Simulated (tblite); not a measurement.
# Run report: C$_{4}$H$_{10}$Br$_{2}$Si, dissociation calculation

The run: dissociation calculation of C$_{4}$H$_{10}$Br$_{2}$Si, SMILES CC[Si](Br)(Br)CC. Method and program: IPEA1-xTB, U-SCC (tblite 0.8.0).

The geometry comes from this level: GFN2-xTB.

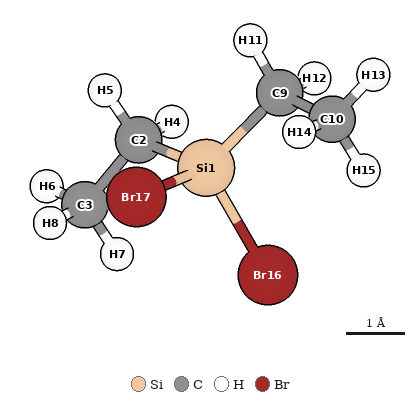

Figure 1. The structure as given in the input (ball-and-stick view, seen at a tilt; atoms are numbered from 1 in the order of the input).

### Input file (run.py)
```python
import json
import numpy as np
from tblite.interface import Calculator
from rdkit import Chem

mol = Chem.MolFromMolFile("molecule.sdf", removeHs=False, sanitize=False)
symbols = [a.GetSymbol() for a in mol.GetAtoms()]
numbers = np.array([a.GetAtomicNum() for a in mol.GetAtoms()])
positions = mol.GetConformer().GetPositions() / 0.5291772

def run(atoms, charge, uhf):
    xtb = Calculator("IPEA1-xTB", numbers[atoms], positions[atoms], charge=charge, uhf=uhf)
    xtb.set("verbosity", 0)
    xtb.add("spin-polarization", 1.0)
    return xtb.singlepoint()

res = run(list(range(len(numbers))), 0, 0)
a, b = [0, 1, 2, 3, 4, 5, 6, 7, 8, 9, 10, 11, 13, 14, 15, 16], [12]  # atoms on either side of the bond
channels = [[0, 1, 0, 1], [1, 0, -1, 0]]  # charge and unpaired electrons of a, then of b
print(f"whole molecule: E = {res.get('energy'):.8f} Eh")
print("fragment a:", " ".join(symbols[i] for i in a), "  fragment b:", " ".join(symbols[i] for i in b))
de = []
for qa, na, qb, nb in channels:
    ea, eb = run(a, qa, na).get("energy"), run(b, qb, nb).get("energy")
    de.append(float(ea + eb - res.get("energy")))
    print(f"a({qa:+d}, {na}) + b({qb:+d}, {nb}): E(a) = {ea:.6f}, E(b) = {eb:.6f} Eh, snapping energy {de[-1] * 627.5095:.3f} kcal/mol")
out = {k: np.asarray(res.get(k)).tolist() for k in ("energy", "gradient", "charges", "dipole", "orbital-energies", "orbital-occupations")}
out.update(symbols=symbols, positions=(positions * 0.529177210903).tolist(), snap=de)
json.dump(out, open("results.json", "w"))
```

### File molecule.sdf
```

     RDKit          3D

 17 16  0  0  0  0  0  0  0  0999 V2000
   -0.2769   -0.0189   -0.1954 Si  0  0  0  0  0  4  0  0  0  0  0  0
   -0.3819   -0.0239    1.6981 C   0  0  0  0  0  0  0  0  0  0  0  0
   -1.8147    0.0917    2.2071 C   0  0  0  0  0  0  0  0  0  0  0  0
    0.2116    0.8000    2.0982 H   0  0  0  0  0  0  0  0  0  0  0  0
    0.0635   -0.9445    2.0799 H   0  0  0  0  0  0  0  0  0  0  0  0
   -1.8340    0.0705    3.2943 H   0  0  0  0  0  0  0  0  0  0  0  0
   -2.2711    1.0242    1.8792 H   0  0  0  0  0  0  0  0  0  0  0  0
   -2.4243   -0.7336    1.8428 H   0  0  0  0  0  0  0  0  0  0  0  0
    1.4765   -0.0378   -0.9178 C   0  0  0  0  0  0  0  0  0  0  0  0
    1.4851   -0.0315   -2.4426 C   0  0  0  0  0  0  0  0  0  0  0  0
    2.0070   -0.9210   -0.5576 H   0  0  0  0  0  0  0  0  0  0  0  0
    2.0278    0.8295   -0.5504 H   0  0  0  0  0  0  0  0  0  0  0  0
    2.5061   -0.0408   -2.8176 H   0  0  0  0  0  0  0  0  0  0  0  0
    0.9725   -0.9069   -2.8378 H   0  0  0  0  0  0  0  0  0  0  0  0
    0.9915    0.8578   -2.8307 H   0  0  0  0  0  0  0  0  0  0  0  0
   -1.3474    1.7819   -0.9784 Br  0  0  0  0  0  0  0  0  0  0  0  0
   -1.3913   -1.7967   -0.9714 Br  0  0  0  0  0  0  0  0  0  0  0  0
  2  1  1  0
  3  2  1  0
  4  2  1  0
  5  2  1  0
  6  3  1  0
  7  3  1  0
  8  3  1  0
  9  1  1  0
 10  9  1  0
 11  9  1  0
 12  9  1  0
 13 10  1  0
 14 10  1  0
 15 10  1  0
 16  1  1  0
 17  1  1  0
M  END
$$$$
```

Machine: 1 thread of Intel Xeon @ 2.50GHz (Skylake/Cascade Lake), 189 GiB of memory available, shared host.

Run as:
```bash
python run.py
```

### Output
```
whole molecule: E = -25.13778320 Eh
fragment a: Si C C H H H H H C C H H H H Br Br   fragment b: H
a(+0, 1) + b(+0, 1): E(a) = -24.455394, E(b) = -0.422487 Eh, snapping energy 163.091 kcal/mol
a(+1, 0) + b(-1, 0): E(a) = -24.023003, E(b) = -0.620929 Eh, snapping energy 309.897 kcal/mol
```

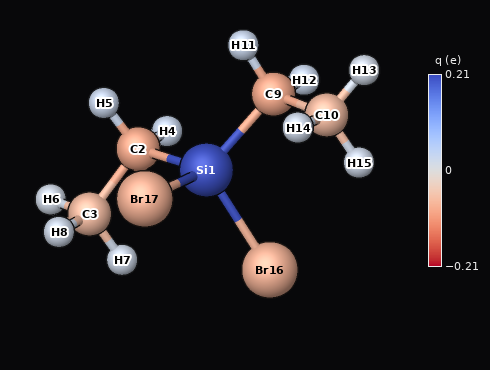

Figure 2. Mulliken charges, as the colour of each atom (ball-and-stick view, seen at a tilt; atoms are numbered from 1 in the order of the input). By element: Si +0.20, C −0.08 to −0.06, H +0.02 to +0.03 and Br −0.07 e.

### Key numbers

| quantity | value |
| --- | --- |
| outcome | converged |
| total energy | −25.137783 hartree |
| basis functions | 67 |
| largest force | 1.628 eV/Å |
| HOMO | −11.25 eV |
| LUMO | −5.42 eV |
| dipole moment | 3.27 D |
| wall time | 1.4 s |
| peak memory | 0.069 GiB |
